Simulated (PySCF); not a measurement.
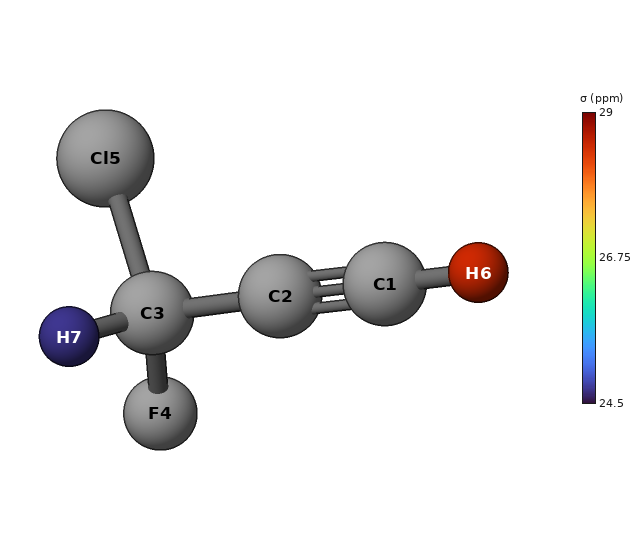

Atoms are coloured by their isotropic NMR shieldings (H only, the others grey). The geometry was computed by an optimisation with PBE0-D3(BJ)/def2-SVP. No frequency run is at hand to confirm it as a minimum. Properties computed with GIAO PBE0/IGLO-III NMR shielding, non-relativistic, gas phase (PySCF 2.14.0).

Give the isotropic NMR shieldings of the H atoms atom by atom.

```
atom  σ (ppm)
  H6    28.52
  H7    24.71
```

Cost: the PBE0/IGLO-III NMR shielding run behind this (7 atoms in its input) needed 13 s (wall time) on one thread (processor not recorded).
